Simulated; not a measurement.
**Single-point calculation, with input and output: RhN (part 1 of 2)**

- system: RhN (8 atoms in the cell)
- method: DFT LDA+U, scalar-relativistic, plane waves, PAW, Ueff = 6 eV on Rh atom 1 d; Ueff = 6 eV on Rh atom 2 d; Ueff = 6 eV on Rh atom 5 d; Ueff = 6 eV on Rh atom 6 d

The structure was built on a prototype by a generator; it need not be a known phase. The run did not end well. It belongs to a series of runs on one base structure; here: ferromagnetic start, free, default search.

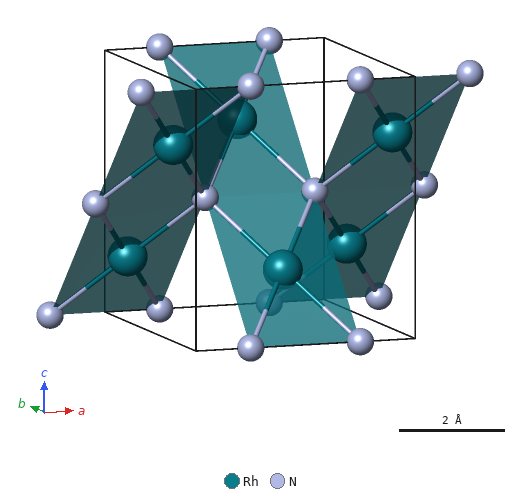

Figure 1. The structure as given in the input (polyhedral view of the reduced cell, seen slightly off an axis; polyhedra are completed across the faces of the cell). An atom can appear more than once, as a periodic image.

### Input
```yaml
crystal:
  lattice:
    - [3.57467766, 3.57467766, 0.0]
    - [0.0, 7.14935532, 0.0]
    - [0.0, 0.0, 4.45048206]
  atoms:
    - { symbol: Rh, position: [0.0, 0.25, 0.0], spin: 4.0 }
    - { symbol: Rh, position: [0.5, 0.75, 0.5], spin: 4.0 }
    - { symbol: "N", position: [0.0, 0.0, 0.25] }
    - { symbol: "N", position: [0.0, 0.0, 0.75] }
    - { symbol: Rh, position: [0.0, 0.75, 0.0], spin: 4.0 }
    - { symbol: Rh, position: [0.5, 0.25, 0.5], spin: 4.0 }
    - { symbol: "N", position: [0.0, 0.5, 0.25] }
    - { symbol: "N", position: [0.0, 0.5, 0.75] }
basis:
  ecutwfc: 420
  ecutrho_ratio: 4
kpoints:
  mp_grid: { grid: [5, 5, 4] }
hamiltonian:
  xc: lda
  hubbard:
    sites:
      - { site: 0, l: d, u_eff: 6.0 }
      - { site: 1, l: d, u_eff: 6.0 }
      - { site: 4, l: d, u_eff: 6.0 }
      - { site: 5, l: d, u_eff: 6.0 }
    double_counting: amf
scf:
  occupations: { method: gaussian, width: 0.05 }
output:
  forces: true
  stress: true
  eigenvalues: true
  populations: true
  hubbard:
    sites:
      - { site: 0, l: d }
      - { site: 1, l: d }
      - { site: 4, l: d }
      - { site: 5, l: d }
magnetization:
  spin_polarized: true
```

Command:
```bash
dft run input.yaml --threads 4 --pin off --max-ram 6144MiB --backend cpu --events-out ev --progress --plain --runs-dir out
```

### Output
```
Rh: projections on atomic orbitals take those of the free atom [Ar 3d10] 4s2 4p6 4d8 5s1, of charge +0.00 (hamiltonian.pseudopotentials.projection_atoms); the dataset's partial waves leave at most 8.9e-6 of an orbital's norm unspanned inside its sphere
N: projections on atomic orbitals take those of the free atom [He] 2s2 2p3, of charge +0.00 (hamiltonian.pseudopotentials.projection_atoms); the dataset's partial waves leave at most 9.3e-9 of an orbital's norm unspanned inside its sphere
Engine: dft, aarch64-unknown-linux-gnu
Pseudopotentials: kind: paw
Pseudopotential: Rh, paw, valence charge 17, recommended cutoff 420 eV (normal), Rh.paw
Pseudopotential: N, paw, valence charge 5, recommended cutoff 420 eV (normal), N.paw
Functional definition: SPW92
  exchange = slater_x
  correlation = pw_c
Crystal: 8 atoms, lattice volume = 113.739 Å³
Basis set: ecut = 420 eV, 2211 PW (Γ)
Bands: 63, of which v1, the nominal top of the filled ones, is band 44 counted from 1 (43 counted from 0)
Symmetry: 32 space group operations
Space group: P42/mmc (ITA 131), of the structure as read, at distance tolerance 4.8e-5 Å
Magnetic group: BNS 131.435 (UNI 1095), of the structure as read, at distance tolerance 4.8e-5 Å
k-points: 18 of 100
Non-local potential: Rh, projectors of the file, l = 0: 3, l = 1: 2, l = 2: 2, l = 3: 1
Non-local potential: N, projectors of the file, l = 0: 2, l = 1: 2, l = 2: 1
PAW form: soft (Blöchl's): semilocal exchange-correlation on the pseudo side does not see the compensation charge
PAW frozen core: Rh, regenerated for the run's functional, and the local potential with it (the file was generated under x = pbe(κ = 0.804, μ = 0.2195149727645171), c = pbe(β = 0.06672455060314922))
PAW frozen core: N, regenerated for the run's functional, and the local potential with it (the file was generated under x = pbe(κ = 0.804, μ = 0.2195149727645171), c = pbe(β = 0.06672455060314922))
PAW one-centre angular grid: Rh, 590 points (default); XC on 64 Gauss nodes
PAW one-centre angular grid: N, 110 points (default); XC on 64 Gauss nodes
Initial density: superposition of atomic densities (chi_scale 0.1, normalization cell, long waves kept (reshape's long-wave potential 0.00 eV rms))
Starting moments: Σ|m| = 16 μB on 4 of 8 sites
Initial wavefunctions: pseudopotential atomic-orbital guess
Functional: x = slater, c = lda
```

The run behind this (8 atoms in its input) was stopped at its time limit after 3.4 min of wall time on 4 threads of Arm Neoverse N1, with a peak memory of 1.3 GiB. The host was shared, so the time is rough. The program was a development build.
